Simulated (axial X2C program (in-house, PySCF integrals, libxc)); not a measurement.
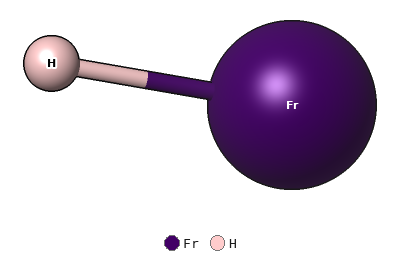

Figure 1. The molecule at the reference distance of 2.668 Å.

## FrH⁻: relativistic diatomic calculation

FrH⁻, single determinant with Ω = 1/2. Computed at this level: PBE0, two-component X2C with atomic mean-field Coulomb and Gaunt terms, Fr dyall-acv3z, H dyall-av3z (cores contracted) (axial X2C program (in-house, PySCF integrals, libxc)).

### The program's output
```
two-component X2C + atomic mean field  PBE0
basis functions 216  fitting functions 1094  grid points 5079
iter        total energy     max residual
   1     -24281.180235650     3.24e-05
   2     -24281.180235658     1.25e-05
converged
one-electron -33089.92688285  Coulomb 9255.80631950  exact exchange -108.16838869  xc functional -331.17392900  nuclear repulsion 17.25577862  atomic mean-field constant -24.97313324
```

### The points of the curve

| R (Å) | E (hartree) | dipole (D; origin at the first atom, positive when the second is positive) | highest filled (eV) | lowest empty (eV) |
| --- | --- | --- | --- | --- |
| 2.428 | −24281.177759 | 6.68 | 0.40 | 0.88 |
| 2.508 | −24281.179232 | 5.69 | 0.40 | 0.89 |
| 2.588 | −24281.180013 | 4.76 | 0.40 | 0.90 |
| 2.668 | −24281.180236 | 3.89 | 0.39 | 0.92 |
| 2.761 | −24281.179944 | 2.87 | 0.38 | 0.93 |
| 2.855 | −24281.179197 | 1.91 | 0.37 | 0.94 |
| 2.975 | −24281.177756 | 0.72 | 0.35 | 0.96 |
| 3.122 | −24281.175516 | −0.66 | 0.33 | 0.97 |

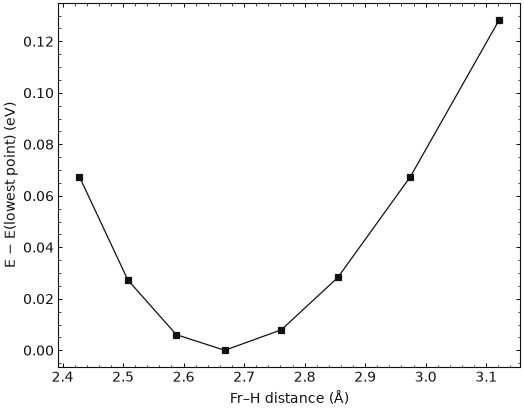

Figure 2. Energy at 8 bond lengths, for one set of occupations held fixed; the line joins the points. A polynomial of degree 6 through 8 points gives rₑ = 2.665 Å, ωₑ = 715.3 cm⁻¹, ωₑxₑ = 16 cm⁻¹ and Bₑ = 2.365 cm⁻¹. The minimum lies 1.36 eV below Fr + H⁻, each computed as one determinant at the same level.

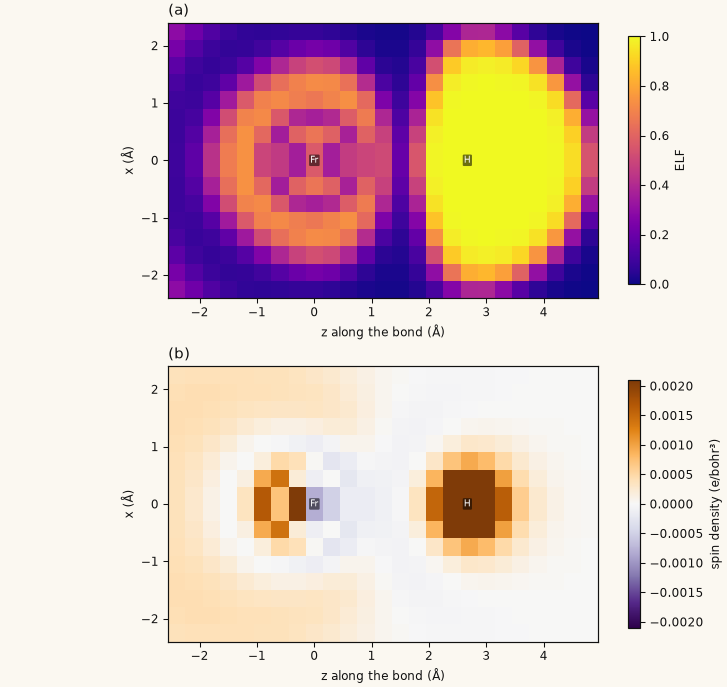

Figure 3. (a) electron localisation function; (b) spin density, in a plane that holds the axis, at 2.67 Å, on points 0.3 Å apart (one half computed, the other mirrored); the structure near the nuclei is finer than these points.

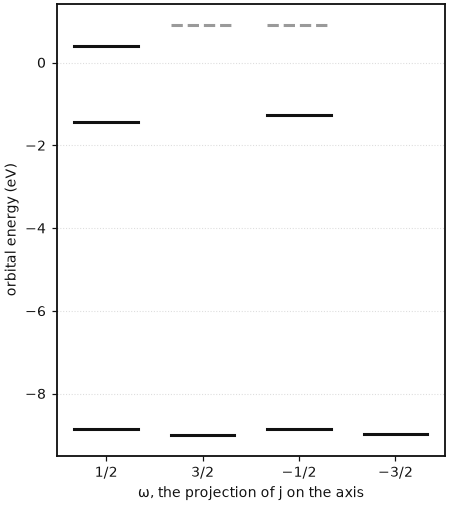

Figure 4. Orbital energies near the frontier at 2.67 Å, filled (solid) and empty (dashed). The highest filled spinor (1/2; 58 % Fr s, 36 % Fr p) lies at 0.39 eV, the lowest empty one (−1/2; 100 % Fr p) at 0.92 eV. A filled level above zero is held only by the finite basis .

### Input
```
{"zs": [87, 1], "q": -1, "bas": ["dyall-acv3z", "dyall-av3z"], "levels": ["PBE0", "HF", "BHandHLYP"], "cc": true, "r0": 2.55, "thr": -2.0, "nmax": 90, "npts": 10, "nst": 2, "ntry": 6}
```

The line is the task of a batch: nuclear charges, charge, bases, the levels to run, a first guess of the distance and further settings. This report covers PBE0 with spin-orbit coupling. The log is that of the reference distance 2.668 Å, started from orbitals converged before.

Launched within a batch (the task file carries these settings):
```bash
python <driver script> task.json out
```

### Summary

| quantity | value |
| --- | --- |
| outcome | converged; a filled level lies above zero |
| bond length rₑ | 2.665 Å |
| ωₑ | 715.3 cm⁻¹ |
| energy at the minimum | −24281.18024 hartree |
| depth below the fragments | 1.36 eV |
| hardware | 1 thread of Arm Neoverse V2, 24 GiB of memory available, shared host |
| wall time | 12 s |
| peak memory | 0.76 GiB |

### Notes

The highest filled level (PBE0, up to 0.40 eV) lies above zero. That is common for anions, where the functional's self-interaction leaves the outer electrons unbound; only the finite basis holds them, so such levels depend on it. To bear in mind: 8 of the 10 points asked for were kept.
